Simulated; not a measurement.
# Simulated STM of Ru(0001)-(2x1)-Ce surface alloy, part 2 of 3

Aim: Tersoff-Hamann images and vacuum spectra of Ru(0001)-(2x1)-Ce surface alloy.

Plane-wave DFT, PBE-D3(BJ), built-in PAW (the session's first sound run).

So far, work function, upper face (eV): step 2 (relaxing the slab) 3.05.

### Step 3. Band densities for the images

This step: plane-wave DFT, PBE-D3(BJ), built-in PAW; Tersoff-Hamann images.

In the Tersoff-Hamann model the current follows the density of the states between the Fermi level and the bias, at the tip's place. That density is a faint tail, so the mesh is dense, empty bands are added and converged tightly, and narrow windows give the spectrum.

input.yaml reads:

```yaml
crystal:
  lattice:
    - [5.4, 0.0, 0.0]
    - [1.35, 2.3382685902, 0.0]
    - [0.0, 0.0, 24.6432]
  atoms:
    - { symbol: Ru, position: [0.33333333, 0.66666667, 0.3449227373] }
    - { symbol: Ru, position: [0.83333333, 0.66666667, 0.3449227373] }
    - { symbol: Ru, position: [0.0, 0.0, 0.4316971822] }
    - { symbol: Ru, position: [0.5, 0.0, 0.4316971822] }
    - { symbol: Ru, position: [0.3375900608, 0.6624099392, 0.5171360899] }
    - { symbol: Ru, position: [0.8346488021, 0.6653511979, 0.5168435548] }
    - { symbol: Ru, position: [-0.012823034, 0.012823034, 0.6046888403] }
    - { symbol: Ce, position: [0.4894835383, 0.0105164617, 0.6293598482] }
kpoints:
  mp_grid: { grid: [12, 24, 1] }
hamiltonian:
  xc: pbe
  dispersion: d3bj
scf:
  occupations: { method: fermi_dirac, width: 0.05 }
  convergence: { dr2_threshold: 1.0e-09 }
  n_extra_bands: 18
efield:
  axis: 3
  dipole_correction: true
  ramp_position: 0.97
  ramp_width: 0.06
output:
  band_densities:
    - { e_range: [-0.2, 0] }
    - { e_range: [-0.7, 0] }
    - { e_range: [-1.5, 0] }
    - { e_range: [0, 0.2] }
    - { e_range: [0, 0.7] }
    - { e_range: [0, 1.5] }
    - { e_range: [-2.0, -1.8] }
    - { e_range: [-1.8, -1.6] }
    - { e_range: [-1.6, -1.4] }
    - { e_range: [-1.4, -1.2] }
    - { e_range: [-1.2, -1.0] }
    - { e_range: [-1.0, -0.8] }
    - { e_range: [-0.8, -0.6] }
    - { e_range: [-0.6, -0.4] }
    - { e_range: [-0.4, -0.2] }
    - { e_range: [0.2, 0.4] }
    - { e_range: [0.4, 0.6] }
    - { e_range: [0.6, 0.8] }
    - { e_range: [0.8, 1.0] }
    - { e_range: [1.0, 1.2] }
    - { e_range: [1.2, 1.4] }
    - { e_range: [1.4, 1.6] }
    - { e_range: [1.6, 1.8] }
    - { e_range: [1.8, 2.0] }
  band_residual_tolerance: 0.0001
  dos: { projected: true, e_range: [-5, 4] }
  write_potential: true
  write_density: true
  volumetric_format: npy
```

The run is started by

```bash
$ dft run input.yaml --threads 4 --pin off --max-ram 6144MiB --backend cpu --events-out ev --progress --plain --runs-dir out
```

Numbers of over 12 decimals in the logs are rounded to 6 here.

Output:

```text
Ce: projections on atomic orbitals take those of the free atom [Kr 4d10] 4f1 5s2 5p6 5d1 6s2, of charge +0.00 (hamiltonian.pseudopotentials.projection_atoms); the dataset's partial waves leave at most 1.4e-5 of an orbital's norm unspanned inside its sphere
[...]
Crystal: 8 atoms, lattice volume = 311.161 Å³
Basis set: ecut = 420 eV, 6073 PW (Γ)
Bands: 80, of which v1, the nominal top of the filled ones, is band 62 counted from 1 (61 counted from 0)
Symmetry: 2 space group operations
[...]
k-points: 85 of 288 (time reversal used)
[...]
SCF iter   1: F=—  HF=-47726.962170 eV  |F-HF|=—  |Δ(HF+E_count)|=         —  Δρ=1.91e-2  dr2=8.80e0  ethr=1.77e-3  p=0.166 e·Å  D=9.66e-2 V/Å  ΔV_dip=-2.38 eV  dr2_dipole=3.02e0  V_vac-E_F(+/−)=2.41/4.79 eV  ⟨swp⟩=8.4  Hψ=29822  notcnv=0  defer=14
[...]
SCF iter  12: F=-47726.860338 eV  HF=-47726.860338 eV  |F-HF|=8.00e-11  |Δ(HF+E_count)|=   4.58e-9  Δρ=2.75e-7  dr2=6.19e-10  ethr=1.00e-12  p=0.143 e·Å  D=8.33e-2 V/Å  ΔV_dip=-2.05 eV  dr2_dipole=5.97e-11  V_vac-E_F(+/−)=3.06/5.11 eV  ⟨swp⟩=3.9  Hψ=16344  notcnv=0
SCF 1 converged in 12 iterations: F = -47726.860338 eV  dr2 = 6.19e-10
[...]
NSCF: frozen V_eff on 85 k-points
efield: sawtooth ramp at fractional position 0.9700 (kept from the solve that this one continues, or follows in the run), width 0.0600; the density the first Hamiltonian is built on has a dipole p = 0.143 e·Å; the dipole correction subtracts the counter field D = 8.33e-2 V/Å, which shifts the + side's vacuum level by -2.05 eV against the − side's; the planar-averaged density in the ramp window peaks in size at 2.0e-6 e/Å³
WARN: The output density's exchange-correlation potential varies sharply where the density is thin. Do not read a vacuum level from v_tot or v_xc, or from such a field of the output density. On a cell that repeats whose density bears no net charge and no dipole along the vacuum's axis use v_es (v_loc + v_h of the components); under efield.dipole_correction with no amplitude use v_es + v_field, which holds any externa [...]
SCF converged after 12 iterations
Free energy (F): -47726.860338 eV
[...]
Internal energy: -47726.771987 eV  (E = F + TS)
E sigma→0 (E₀):  -47726.816162 eV
Entropy (-TS):   -0.088351 eV (-11.044 meV/atom)
Fermi energy:    6.101684 eV
Dipole field:    D = 0.083338 V/Å  (p = 0.143307 e·Å, saw-weighted, corrected)
Work function:   Φ+ = 3.0590 eV   Φ− = 5.1127 eV
[...]
--- Band table (eV; the first three rows and the last of 85) ---
  k-point 0: bands = [... 58 lower, 5.4850, 5.5668, 5.9360, 6.2377, 6.2678, 6.3783, 6.4209, 6.6931, ... 14 higher]
  k-point 1: bands = [... 58 lower, 5.4546, 5.5350, 5.8445, 6.1639, 6.2637, 6.3866, 6.4425, 6.5128, ... 14 higher]
  k-point 2: bands = [... 58 lower, 5.3614, 5.5002, 5.6283, 5.9065, 6.0874, 6.3338, 6.4056, 6.4741, ... 14 higher]
  k-point 84: bands = [... 58 lower, 5.5933, 5.7775, 5.8307, 6.0520, 6.3023, 6.3603, 6.6591, 6.7444, ... 14 higher]
--- Band densities, each state counted as filled ---
  window                                       electrons  max residual (eV)  cut levels
  e_range: [-0.2, 0]                            1.909722             5.1e-6           0
  e_range: [-0.7, 0]                            6.527778             5.1e-6           0
  e_range: [-1.5, 0]                           15.000000             5.1e-6           0
  e_range: [0, 0.2]                             2.368056             4.6e-5           0
  e_range: [0, 0.7]                            10.166667             5.0e-5           0
  e_range: [0, 1.5]                            25.708333             4.6e-5           0
  e_range: [-2, -1.8]                           2.506944             2.8e-6           0
  e_range: [-1.8, -1.6]                         2.256944             2.2e-6           0
  e_range: [-1.6, -1.4]                         2.000000             2.7e-6           0
  e_range: [-1.4, -1.2]                         1.993056             3.1e-6           0
  e_range: [-1.2, -1]                           2.298611             3.1e-6           0
  e_range: [-1, -0.8]                           1.930556             2.5e-6           0
  e_range: [-0.8, -0.6]                         2.270833             2.5e-6           0
  e_range: [-0.6, -0.4]                         1.840278             3.2e-6           0
  e_range: [-0.4, -0.2]                         1.770833             3.3e-6           0
  e_range: [0.2, 0.4]                           3.118056             5.0e-5           0
  e_range: [0.4, 0.6]                           3.305556             4.7e-5           0
  e_range: [0.6, 0.8]                           2.687500             4.6e-5           0
  e_range: [0.8, 1]                             4.215278             4.7e-5           0
  e_range: [1, 1.2]                             3.798611             4.5e-5           0
  e_range: [1.2, 1.4]                           4.187500             4.3e-5           0
  e_range: [1.4, 1.6]                           3.576389             4.3e-5           0
  e_range: [1.6, 1.8]                           2.062500             1.7e-5           0
  e_range: [1.8, 2]                             1.472222             7.4e-6           0
```

Elapsed: 50 s, on 4 threads of AMD EPYC 9R45, shared host; peak memory 2.4 GiB; 3.3 min of CPU time.

Reading the cycles: dr2 is the Hartree energy of the density residual (eV), the measure of convergence; HF is the Harris–Foulkes estimate of the energy, which meets the free energy F at convergence.

Numbers from this step:

- energy at zero smearing: -47726.8162 eV
- work function, upper face: 3.059 eV
- work function, lower face: 5.113 eV
- dipole along the normal: 0.1433 e·Å
- decay constant at -0.2 V: 0.9980 Å⁻¹
- decay constant at -0.7 V: 0.9479 Å⁻¹
- decay constant at -1.5 V: 0.9745 Å⁻¹
- decay constant at +0.2 V: 0.9907 Å⁻¹
- decay constant at +0.7 V: 0.8616 Å⁻¹
- decay constant at +1.5 V: 0.6849 Å⁻¹
- step between the vacuum levels: -2.054 eV

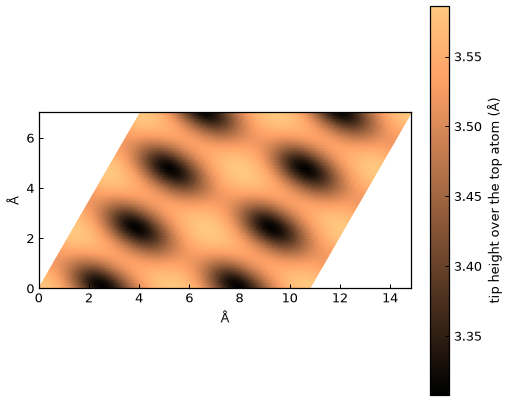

Tip height over the top atom over a1 and a2. Constant current at the density 6.293e-05 e/Å^3, sample bias +0.2 V. The cell is repeated, with its origin at the lower left corner.

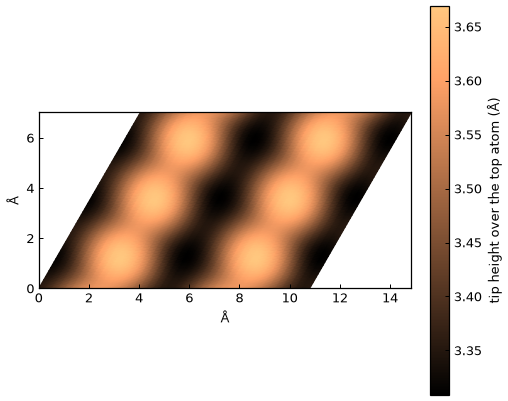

Tip height over the top atom over a1 and a2. Constant current at the density 3.405e-04 e/Å^3, sample bias +0.7 V. The cell is repeated, with its origin at the lower left corner.

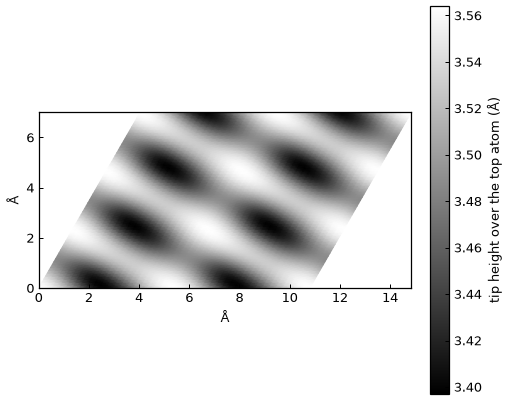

Tip height over the top atom over a1 and a2. Constant current at the density 5.821e-05 e/Å^3, sample bias -0.2 V. The cell is repeated, with its origin at the lower left corner.

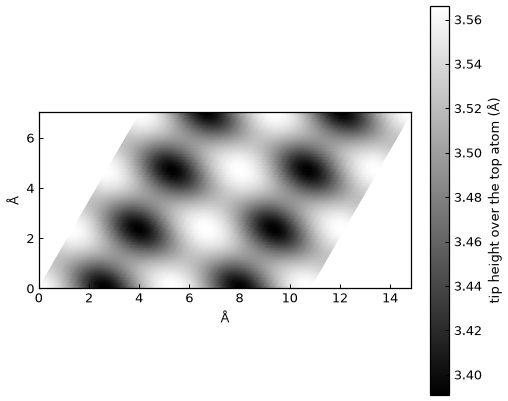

Tip height over the top atom over a1 and a2. Constant current at the density 4.126e-04 e/Å^3, sample bias -1.5 V. The cell is repeated, with its origin at the lower left corner.

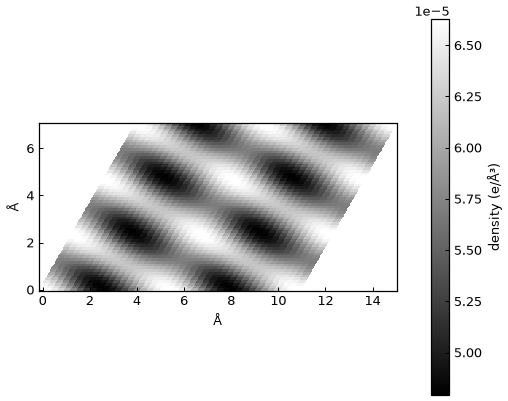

Density over a1 and a2. Constant height 3.5 Å over the top atom, sample bias -0.2 V. The cell is repeated, with its origin at the lower left corner.

The local density of states 4 A over the top atom by energy, zero at the Fermi level; values in e/(Å³ eV):

```tsv
energy (eV)	mean over the cell	over Ce (atom 8)	over Ru (atom 7)
-1.90	2.8e-5	2.5e-5	3.1e-5
-1.70	5.5e-5	4.9e-5	6.2e-5
-1.50	2.1e-5	1.7e-5	2.5e-5
-1.30	3.1e-5	2.6e-5	3.6e-5
-1.10	6.3e-5	4.7e-5	7.7e-5
-0.90	4.8e-5	4.3e-5	5.1e-5
-0.70	1.1e-4	8.9e-5	1.2e-4
-0.50	1.5e-4	1.3e-4	1.7e-4
-0.30	2.7e-4	2.5e-4	2.8e-4
-0.10	1.1e-4	9.3e-5	1.2e-4
0.10	1.2e-4	8.9e-5	1.4e-4
0.30	1.8e-4	1.9e-4	1.5e-4
0.50	1.6e-4	1.9e-4	1.2e-4
0.70	3.7e-4	4.7e-4	2.8e-4
0.90	0.00138	0.00159	0.00117
1.10	0.00111	0.00133	9.0e-4
1.30	0.00160	0.00179	0.00142
1.50	0.00204	0.00240	0.00169
```

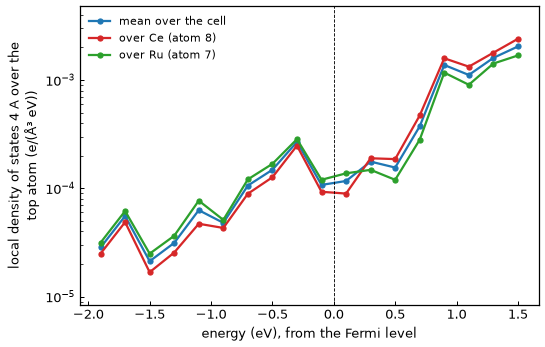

Local density of states 4 A over the top atom against energy.

States from -0.2 to 0 eV. Table of planar mean of the window's density by height over the top atom:

```tsv
height over the top atom (Å)	planar mean of the window's density (e/Å³)
1.50	0.00288
1.75	0.00180
2.00	0.00112
2.25	6.9e-4
2.50	4.2e-4
2.75	2.6e-4
3.00	1.6e-4
3.25	9.6e-5
3.50	5.8e-5
3.75	3.5e-5
4.00	2.2e-5
4.25	1.3e-5
4.50	7.9e-6
4.75	4.8e-6
5.00	2.9e-6
5.25	1.7e-6
5.50	1.1e-6
5.75	6.4e-7
6.00	3.8e-7
6.25	2.3e-7
6.50	1.4e-7
6.75	8.5e-8
7.00	5.1e-8
7.25	3.1e-8
```

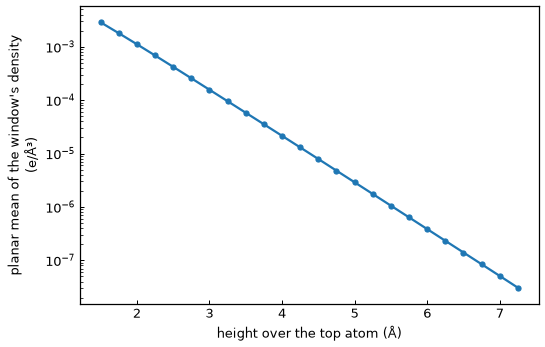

Planar mean of the window's density against height over the top atom.

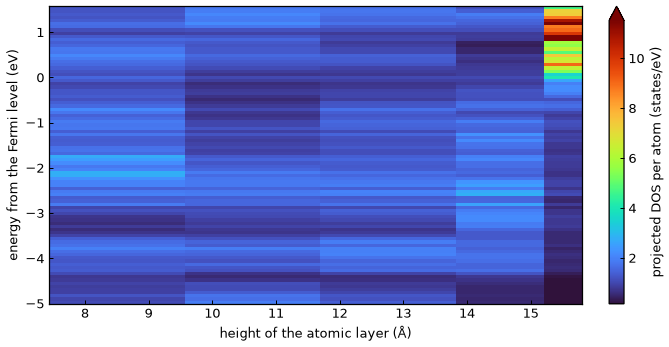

Projected DOS per atom over height of the atomic layer and energy from the Fermi level. Layers: Ru2 Ru2 Ru2 Ru Ce from below.

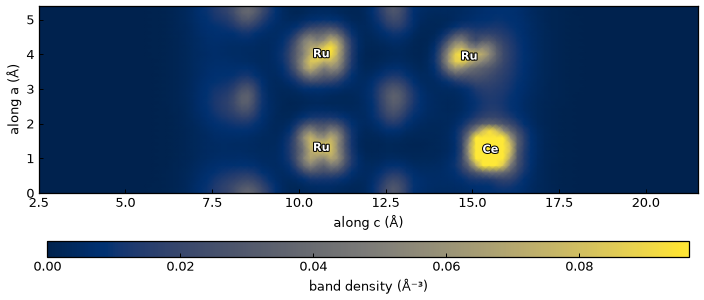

Band density in the ca plane at fractional y = 0.000, with atoms of Ru and Ce within 0.2 Å of it. The map starts off the cell's origin, so that atoms lie inside it. The far vacuum is left out of the map.

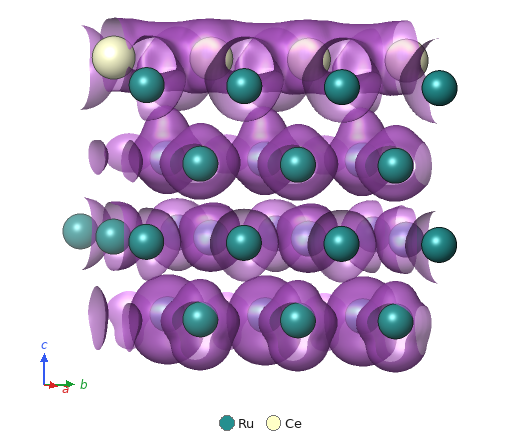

Surface of band density = 0.012 Å⁻³, which holds about 70 % of the integral of its size. 1×3×1 cells are drawn.

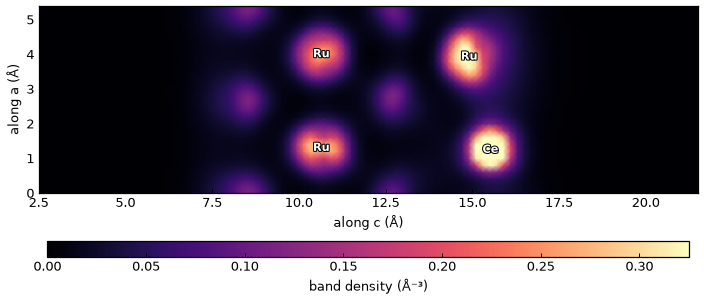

Band density in the ca plane at fractional y = 0.000, with atoms of Ru and Ce within 0.2 Å of it. The map starts off the cell's origin, so that atoms lie inside it. The far vacuum is left out of the map.

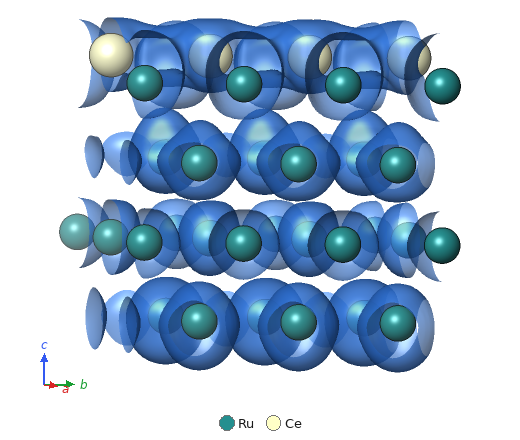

Surface of band density = 0.041 Å⁻³, which holds about 70 % of the integral of its size. 1×3×1 cells are drawn.

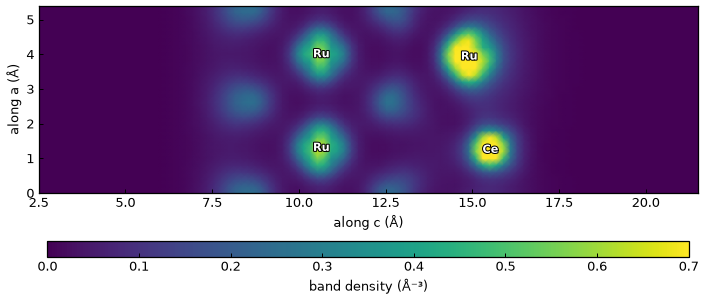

Band density in the ca plane at fractional y = 0.000, with atoms of Ru and Ce within 0.2 Å of it. The map starts off the cell's origin, so that atoms lie inside it. The far vacuum is left out of the map.

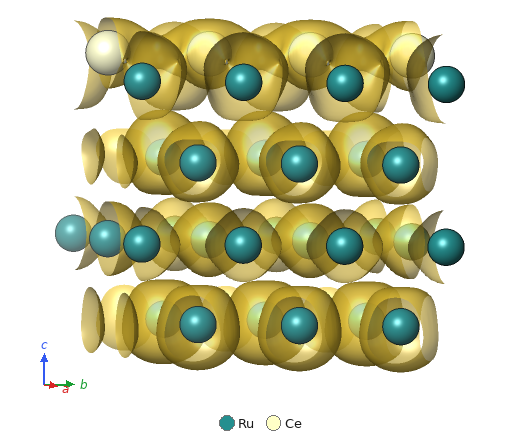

Surface of band density = 0.091 Å⁻³, which holds about 70 % of the integral of its size. 1×3×1 cells are drawn.

By hand: a state at energy E under a flat barrier decays with κ = 0.512 √(barrier in eV) Å⁻¹. For the window at +0.2 V the mean barrier is 3.06 − (+0.10) = 2.96 eV, so κ = 0.88 Å⁻¹ for states at the zone centre; the fit gives 0.99 Å⁻¹. It is larger, as for states with momentum along the surface, which decay faster.

Over the biases and setpoints the corrugation runs from 0.16 to 0.36 Å.

### Step 4. A changed input

A run with a changed input: it repeats the earlier run that gave the images with kpoints.mp_grid.grid from [12, 24, 1] to [3, 6, 1]; its output block differs too.

input.yaml, the sections that differ from step 3:

```yaml
kpoints:
  mp_grid: { grid: [3, 6, 1] }
output:
  band_densities: [{ e_range: [-0.7, 0] }, { e_range: [0, 0.7] }]
  write_potential: true
  write_density: true
  volumetric_format: npy
# crystal, hamiltonian, scf, efield: as in step 3
```

Output:

```text
[...]
Crystal: 8 atoms, lattice volume = 311.161 Å³
Basis set: ecut = 420 eV, 6073 PW (Γ)
Bands: 80, of which v1, the nominal top of the filled ones, is band 62 counted from 1 (61 counted from 0)
Symmetry: 2 space group operations
[...]
k-points: 8 of 18 (time reversal used)
[...]
SCF iter   1: F=—  HF=-47726.966181 eV  |F-HF|=—  |Δ(HF+E_count)|=         —  Δρ=2.51e-2  dr2=1.65e1  ethr=1.77e-3  p=0.166 e·Å  D=9.66e-2 V/Å  ΔV_dip=-2.38 eV  dr2_dipole=5.21e0  V_vac-E_F(+/−)=2.39/4.77 eV  ⟨swp⟩=8.6  Hψ=2881  notcnv=0  defer=2
[...]
SCF iter  13: F=-47726.743928 eV  HF=-47726.743928 eV  |F-HF|=4.75e-9  |Δ(HF+E_count)|=   1.10e-8  Δρ=4.64e-7  dr2=3.66e-10  ethr=1.00e-12  p=0.138 e·Å  D=8.02e-2 V/Å  ΔV_dip=-1.98 eV  dr2_dipole=1.22e-11  V_vac-E_F(+/−)=3.06/5.04 eV  ⟨swp⟩=8.8  Hψ=1987  notcnv=0
SCF 1 converged in 13 iterations: F = -47726.743928 eV  dr2 = 3.66e-10
[...]
SCF converged after 13 iterations
Free energy (F): -47726.743928 eV
[...]
Internal energy: -47726.658279 eV  (E = F + TS)
E sigma→0 (E₀):  -47726.701104 eV
Entropy (-TS):   -0.085649 eV (-10.706 meV/atom)
Fermi energy:    6.148586 eV
Dipole field:    D = 0.080223 V/Å  (p = 0.137950 e·Å, saw-weighted, corrected)
Work function:   Φ+ = 3.0590 eV   Φ− = 5.0360 eV
[...]
--- Band table (eV; the first three rows and the last of 8) ---
  k-point 0: bands = [... 58 lower, 5.4684, 5.5688, 5.9355, 6.2315, 6.3379, 6.3813, 6.4530, 6.7036, ... 14 higher]
  k-point 1: bands = [... 58 lower, 4.9630, 5.0777, 5.2399, 5.4886, 5.6801, 6.1717, 6.3791, 6.3971, ... 14 higher]
  k-point 2: bands = [... 58 lower, 5.5113, 5.9573, 6.1201, 6.3583, 6.4076, 6.4447, 6.4709, 6.5199, ... 14 higher]
  k-point 7: bands = [... 58 lower, 5.0476, 5.3844, 5.5623, 5.8875, 6.1303, 6.2631, 6.3781, 6.4412, ... 14 higher]
--- Band densities, each state counted as filled ---
  window                                       electrons  max residual (eV)  cut levels
  e_range: [-0.7, 0]                            5.444444             3.2e-6           0
  e_range: [0, 0.7]                            12.000000             4.8e-4           0
```

The job ended after 2.6 s (4 threads; peak memory 0.93 GiB).

```tsv
quantity	this run	earlier run	difference
work function, upper face (eV)	3.059	3.059	-1.3e-5
work function, lower face (eV)	5.036	5.113	-0.077
dipole along the normal (e·Å)	0.1380	0.1433	-0.0054
decay constant at -0.7 V (Å⁻¹)	0.9357	0.9479	-0.012
corrugation at -0.7 V, setpoint from 3.5 Å (Å)	0.1877	0.1630	0.025
decay constant at +0.7 V (Å⁻¹)	0.8260	0.8616	-0.036
corrugation at +0.7 V, setpoint from 3.5 Å (Å)	0.4122	0.3629	0.049
```

What moves beyond 0.01 in its unit (for the dipole 0.5 % and 5e-5 e·Å, for corrugations under 0.1 Å a tenth of their size): work function, lower face (-0.0768 eV), dipole along the normal (-0.00536 e·Å), corrugation at +0.7 V, setpoint from 3.5 Å (+0.0493 Å), decay constant at +0.7 V (-0.0356 Å⁻¹) and corrugation at -0.7 V, setpoint from 3.5 Å (+0.0247 Å), among others.

The change shows in the results, which are not taken further.

[end of part 2 of 3]

[Logs are printed without paths, hosts, clocks, repeated set-up lines and the standing remarks that a program may print on its own settings, such as how far it seeks lower states.]

[Hosts, paths, dates, database ids (printed as entryN), source tags and the programs' standing remarks are cut or masked in the printed files.]
